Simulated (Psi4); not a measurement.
# AuBr (bromogold): a first try and a second

Wanted: the energy in a field of AuBr (bromogold), M06-2X/def2-QZVP (core potential, electric field (0.002, 0, 0) a.u.).

Program for the calculation: Psi4 1.11.

## 1. The structure to begin with

AuBr: 2 atoms, total charge 0, spin state singlet. SMILES: `[Br][Au]`. The shape is that of a PBE0-D4/def2-TZVP optimisation.

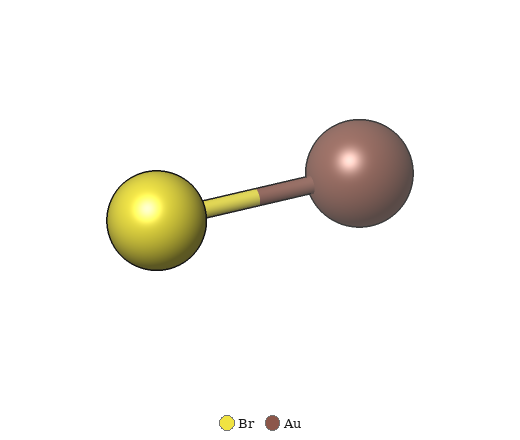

The structure, seen from a chosen angle (bromine yellow, gold brown).

## 2. The input as first written

calc.in

```
memory 1600 mb

molecule mol {
  1 1
  Br
  Au 1 r2

  r2 = 2.350278
  symmetry c1
  no_reorient
  no_com
}

set {
  basis def2-QZVP
  scf_type pk
  perturb_h true
  perturb_with dipole
  perturb_dipole [0.002, 0.0, 0.0]
}

e_tot, wfn = energy('m06-2x', return_wfn=True)
```

On the command line:

```console
$ psi4 -i calc.in -o calc.out -n 1
```

calc.out:

```text
Psi4 1.11 release

qcelemental.exceptions.ValidationError: Inconsistent or unspecified chg/mult: sys chg: None, frag chg: [1.0], sys mult: None, frag mult: [1]

Printing out the relevant lines from the Psithon --> Python processed input file:
    from psi4.driver.wrapper_database import database, db, DB_RGT, DB_RXN
    from psi4.driver.wrapper_autofrag import auto_fragments
    psi4_io = core.IOManager.shared_object()
    core.set_memory_bytes(1600000000)

--> mol = geometry("""
      1 1
      Br
      Au 1 r2
      r2 = 2.350278
      symmetry c1

!----------------------------------------------------------------------------------!
!                                                                                  !
!  Inconsistent or unspecified chg/mult: sys chg: None, frag chg: [1.0], sys mult: !
!     None, frag mult: [1]                                                         !
!                                                                                  !
!----------------------------------------------------------------------------------!

    Psi4 run time: 0:00:00.00
```

Wall time 1 s (1 thread of Intel Xeon Platinum 8259CL at 2.50GHz (Skylake/Cascade Lake), shared host); peak memory 0.13 GiB.

## 3. Diagnosis

The program refused the input.

The log says `qcelemental.exceptions.ValidationError: Inconsistent or unspecified chg/mult: sys chg: None, frag chg: [1.0], sys mult: None, frag mult: [1]`. Cause: charge and multiplicity as typed don't fit the electron count or the species meant. To mend it: charge 0 in place of 1. That is the species meant; for the charge typed, the multiplicity would have to change.

## 4. Try two

job.dat

```
memory 1.6 GB

molecule system {
  Br
  Au 1 r2

  r2 = 2.350278
  symmetry c1
  no_reorient
  no_com
}

set {
  basis def2-QZVP
  scf_type pk
  perturb_h true
  perturb_with dipole
  perturb_dipole [0.002, 0.0, 0.0]
}

E, wfn = energy("m06-2x", return_wfn=True)
```

On the command line:

```console
$ psi4 -n 1 job.dat job.out
```

job.out:

```text
[...]
    !!!  WARNING: ECP capability is in beta. Please check occupations closely.  !!!
[...]
  Running in c1 symmetry.
[...]
  Nuclear repulsion =  149.728179005015591
[...]
  Multiplicity = 1
[...]
  Nalpha       = 27
  Nbeta        = 27
[...]
    Number of basis functions: 147
[...]
   @RKS iter   1: -2709.38225482987536   -1.42022e+00   1.45765e-02 ADIIS/DIIS
[...]
   @RKS iter  10: -2709.90240301513404   -1.76019e-07   5.33675e-07 DIIS
[...]
    Orbital Energies [Eh]
    ---------------------
    Doubly Occupied:
       1A   -485.374175     2A    -63.326002     3A    -57.148956
       4A    -57.146863     5A    -57.146863     6A     -8.997712
       7A     -6.821180     8A     -6.813607     9A     -6.813606
      10A     -4.352957    11A     -2.854389    12A     -2.851719
      13A     -2.851717    14A     -2.844678    15A     -2.844662
      16A     -2.504229    17A     -2.493063    18A     -2.493061
      19A     -0.828731    20A     -0.468388    21A     -0.441703
      22A     -0.441702    23A     -0.414433    24A     -0.414410
      25A     -0.346051    26A     -0.323574    27A     -0.323572
[...]
  @RKS Final Energy: -2709.90240301513404
   => Energetics <=
    Nuclear Repulsion Energy =            149.7281790050155905
    One-Electron Energy =               -4121.0601267129513872
    Two-Electron Energy =                1310.7619581157209723
    DFT Exchange-Correlation Energy =     -49.3324134229194158
    Empirical Dispersion Energy =           0.0000000000000000
    VV10 Nonlocal Energy =                  0.0000000000000000
    Total Energy =                      -2709.9024030151340412
[...]
 Multipole Moments:
 ------------------------------------------------------------------------------------
     Multipole            Electronic (a.u.)      Nuclear  (a.u.)        Total (a.u.)
 ------------------------------------------------------------------------------------
 L = 1.  Multiply by 2.5417464519 to convert [e a0] to [Debye]
 Dipole X            :         -0.0791706            0.0000000           -0.0791706
 Dipole Y            :         -0.0000007            0.0000000           -0.0000007
 Dipole Z            :         88.4103772          -86.8424002            1.5679770
 Magnitude           :                                                    1.5699745
[...]
```

It took 18 s on 1 thread of Intel Xeon Platinum 8259CL at 2.50GHz (Skylake/Cascade Lake), shared host; peak memory 1.3 GiB.

## 5. What came out

Level: M06-2X/def2-QZVP (core potential, electric field (0.002, 0, 0) a.u.).

| quantity | value |
| --- | --- |
| total energy | -2709.90240 Eh |
| dipole moment | 3.99 D |
| HOMO–LUMO gap | 5.92 eV |
